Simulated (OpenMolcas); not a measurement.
**C₂H₆Cd: excited-state calculation (part 1 of 2)**

- system: C₂H₆Cd
- method: CASSCF/ANO-R1, sfX2C (OpenMolcas 26.06)

The geometry comes from this level: PBE0-D4/def2-TZVP.

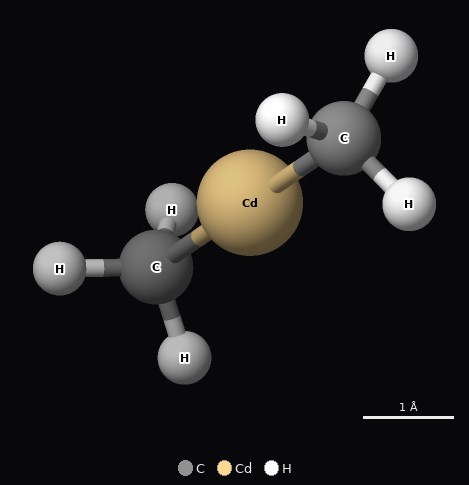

**Figure 1.** The structure (ball-and-stick view, seen at an oblique angle). Sticks mark near contacts.

## The input
```
* C2H6Cd CASSCF
>>> EXPORT MOLCAS_PRINT=2

&GATEWAY
  Coord
  9
  angstrom
  C       -1.073300       1.398600      -1.165600
  Cd       0.000000       0.000000       0.000000
  C        1.073300      -1.398600       1.165600
  H       -1.960900       0.935500      -1.601600
  H       -0.451400       1.779800      -1.978200
  H       -1.393600       2.244300      -0.553500
  H        0.598900      -2.381200       1.121000
  H        2.098300      -1.496100       0.802100
  H        1.108700      -1.082200       2.210200
  Basis=ANO-R1
  Group=NoSym
  RICD

&SEWARD

&RASSCF
  FileOrb=$CurrDir/step1.ScfOrb
  Spin=1
  Nactel=8 0 0
  Inactive=29
  Ras2=7
  CIRoot=2 2 1
  OrbListing=Nothing
```

Run on 1 thread of Intel Xeon (Granite Rapids), 64 GiB of memory available, shared host.

Launch command:
```bash
export MOLCAS_MEM=1860
pymolcas step2.input > step2.log
```

## The program's output
```
--- Start Module: gateway ---

                                              &GATEWAY

                       available to each process: 1.9 GB of memory, 1 thread

++    Symmetry information:
      ---------------------

                    Character Table for C1

                             E
                    a        1  x, y, xy, Rz, z, xz, Ry, yz, Rx, I
--

++    Basis set information:
      ----------------------

      Basis set label: C.ANO-R...3S2P1D.

      Electronic valence basis set:
      ------------------
      Associated Effective Charge   6.000000 au
      Associated Actual Charge      6.000000 au
      Nuclear Model: Finite nucleus - Gaussian distribution
        Gaussian exponent, Xi/bohr**(-2):  6.80775E+08

      Shell  nPrim  nBasis  Cartesian Spherical Contaminant
         s      12       3        X
         p       7       2        X
         d       3       1                 X

      Basis set label: CD.ANO-R...6S4P3D1F.

      Electronic valence basis set:
      ------------------
      Associated Effective Charge  48.000000 au
      Associated Actual Charge     48.000000 au
      Nuclear Model: Finite nucleus - Gaussian distribution
        Gaussian exponent, Xi/bohr**(-2):  1.96486E+08

      Shell  nPrim  nBasis  Cartesian Spherical Contaminant
         s      23       6        X
         p      16       4        X
         d      12       3                 X
         f       6       1                 X

      Basis set label: C.ANO-R...3S2P1D.

      Electronic valence basis set:
      ------------------
      Associated Effective Charge   6.000000 au
      Associated Actual Charge      6.000000 au
      Nuclear Model: Finite nucleus - Gaussian distribution
        Gaussian exponent, Xi/bohr**(-2):  6.80775E+08

      Shell  nPrim  nBasis  Cartesian Spherical Contaminant
         s      12       3        X
         p       7       2        X
         d       3       1                 X

      Basis set label: H.ANO-R...2S1P.

      Electronic valence basis set:
      ------------------
      Associated Effective Charge   1.000000 au
      Associated Actual Charge      1.000000 au
      Nuclear Model: Finite nucleus - Gaussian distribution
        Gaussian exponent, Xi/bohr**(-2):  2.12482E+09

      Shell  nPrim  nBasis  Cartesian Spherical Contaminant
         s       7       2        X
         p       4       1        X
--

++    Molecular structure info:
      -------------------------

                    ************************************************
                    **** Cartesian Coordinates / bohr, angstrom ****
                    ************************************************

     Center  Label                x              y              z                     x              y              z
        1      C1              -2.028243       2.642971      -2.202665             -1.073300       1.398600      -1.165600
        2      CD2              0.000000       0.000000       0.000000              0.000000       0.000000       0.000000
        3      C3               2.028243      -2.642971       2.202665              1.073300      -1.398600       1.165600
        4      H4              -3.705564       1.767839      -3.026585             -1.960900       0.935500      -1.601600
        5      H5              -0.853022       3.363335      -3.738256             -0.451400       1.779800      -1.978200
        6      H6              -2.633522       4.241112      -1.045963             -1.393600       2.244300      -0.553500
        7      H7               1.131757      -4.499816       2.118383              0.598900      -2.381200       1.121000
        8      H8               3.965212      -2.827219       1.515749              2.098300      -1.496100       0.802100
        9      H9               2.095139      -2.045062       4.176673              1.108700      -1.082200       2.210200

                    ***************************************
                    *    InterNuclear Distances / bohr    *
                    ***************************************

               1 C1            2 CD2           3 C3            4 H4            5 H5            6 H6
    1 C1       0.000000
    2 CD2      3.993845        0.000000
    3 C3       7.987690        3.993845        0.000000
    4 H4       2.063518        5.100655        8.926189        0.000000
    5 H5       2.063518        5.100414        8.925914        3.345008        0.000000
    6 H6       2.063584        5.100639        8.926155        3.345029        3.345013        0.000000
    7 H7       8.926167        5.100663        2.063653        9.442133       10.003435       10.029668
    8 H8       8.925866        5.100350        2.063407       10.029365        9.441553       10.003349
    9 H9       8.926135        5.100635        2.063656       10.003664       10.029382        9.442042

               7 H7            8 H8            9 H9
    7 H7       0.000000
    8 H8       3.345029        0.000000
    9 H9       3.345218        3.345065        0.000000

                    *******************************************
                    *    InterNuclear Distances / angstrom    *
                    *******************************************

               1 C1            2 CD2           3 C3            4 H4            5 H5            6 H6
    1 C1       0.000000
    2 CD2      2.113452        0.000000
    3 C3       4.226903        2.113452        0.000000
    4 H4       1.091967        2.699150        4.723536        0.000000
    5 H5       1.091967        2.699023        4.723390        1.770102        0.000000
    6 H6       1.092001        2.699142        4.723518        1.770113        1.770105        0.000000
    7 H7       4.723524        2.699155        1.092038        4.996561        5.293590        5.307472
    8 H8       4.723365        2.698989        1.091908        5.307312        4.996254        5.293544
    9 H9       4.723507        2.699140        1.092040        5.293711        5.307320        4.996513

               7 H7            8 H8            9 H9
    7 H7       0.000000
    8 H8       1.770113        0.000000
    9 H9       1.770213        1.770132        0.000000

                    **************************************
                    *    Valence Bond Angles / degree    *
                    **************************************
                          Atom centers                 Phi
                      4 H4       1 C1       5 H5       108.29
                      4 H4       1 C1       6 H6       108.29
                      5 H5       1 C1       6 H6       108.29
                      7 H7       3 C3       8 H8       108.29
                      7 H7       3 C3       9 H9       108.29
                      8 H8       3 C3       9 H9       108.29
--

            Nuclear Potential Energy            229.38243163 au

--- Stop Module: gateway /rc=_RC_ALL_IS_WELL_ ---
--- Module gateway spent 4 seconds ---

--- Start Module: seward ---

                                              &SEWARD

                       available to each process: 1.9 GB of memory, 1 thread

               SEWARD will generate:
                  Multipole Moment integrals up to order  2
                  Kinetic Energy integrals
                  Nuclear Attraction integrals (finite nuclei - Gaussian type)
                  One-Electron Hamiltonian integrals
                  Velocity integrals
                  Relativistic X2C integrals
                  Orbital angular momentum around ( -0.0000   0.0000   0.0000 )
                  Velocity quadrupole around ( -0.0000   0.0000   0.0000 )
                  Atomic mean-field integrals
                  RI decomposed two-electron repulsion integrals stored Cholesky style
                   - acCD auxiliary basis
                   - CD Threshold:   1.00E-04

                   Integrals are discarded if absolute value <: 1.00E-14
                   Integral cutoff threshold is set to       <: 1.00E-16

            Nuclear Potential Energy            229.38243163 au

      Basis set specifications :
      Symmetry species         a
      Basis functions           98

--- Stop Module: seward /rc=_RC_ALL_IS_WELL_ ---
--- Module seward spent 3 seconds ---

--- Start Module: rasscf ---

                                              &RASSCF

                       available to each process: 1.9 GB of memory, 1 thread

      Header of the ONEINT file:
      --------------------------

      OrdInt status: non-squared

      Cartesian coordinates in angstrom:
      -----------------------------------------------------
      No.  Label        X            Y            Z
      -----------------------------------------------------
       1   C1        -1.07330000   1.39860000  -1.16560000
       2   CD2        0.00000000   0.00000000   0.00000000
       3   C3         1.07330000  -1.39860000   1.16560000
       4   H4        -1.96090000   0.93550000  -1.60160000
       5   H5        -0.45140000   1.77980000  -1.97820000
       6   H6        -1.39360000   2.24430000  -0.55350000
       7   H7         0.59890000  -2.38120000   1.12100000
       8   H8         2.09830000  -1.49610000   0.80210000
       9   H9         1.10870000  -1.08220000   2.21020000
      -----------------------------------------------------
      Nuclear repulsion energy =  229.38243163

++    Wave function specifications:
      -----------------------------

      Number of closed shell electrons          58
      Number of electrons in active shells       8
      Max number of holes in RAS1 space          0
      Max nr of electrons in RAS3 space          0
      Number of inactive orbitals               29
      Number of active orbitals                  7
      Number of secondary orbitals              62
      Spin quantum number                      0.0
      State symmetry                             1
--

++    Orbital specifications:
      -----------------------

      Symmetry species                           1
                                                 a
      Frozen orbitals                            0
      Inactive orbitals                         29
      Active orbitals                            7
      RAS1 orbitals                              0
      RAS2 orbitals                              7
      RAS3 orbitals                              0
      Secondary orbitals                        62
      Deleted orbitals                           0
      Number of basis functions                 98
--

++    CI expansion specifications:
      ----------------------------

      Number of CSFs                           490
      Number of spin combinations              630
      Number of determinants                  1225
      Number of root(s) required                 2
      Root chosen for geometry opt.              2
      CI roots used                              1     2
      weights                                0.500 0.500
      highest root included in the CI            2
      max. size of the explicit Hamiltonian    200
--

++    Optimization specifications:
      ----------------------------

      RASSCF algorithm: LK RI/DF
      Maximum number of macro iterations       200
      Maximum number of SX iterations          100
      Threshold for RASSCF energy            1.000E-08
      Threshold for max MO rotation          1.000E-01
      Threshold for max BLB element          1.000E-04
      Level shift parameter                  5.000E-01
      Make Quasi-Newton update
--

      The MO-coefficients are taken from the file:
      step1.ScfOrb
      Title: SCF orbitals

      Total molecular charge    0.00

      ************************************************************************************************************************
      *                                            Wave function control section                                             *
      ************************************************************************************************************************

                                         RASSCF iterations: Energy and convergence statistics
                                         ----------------------------------------------------
```

The OpenMolcas run behind this (9 atoms in its input) needed 20 s of wall time on one thread of Intel Xeon 6975P-C (Granite Rapids). The machine was shared, so the time is rough.
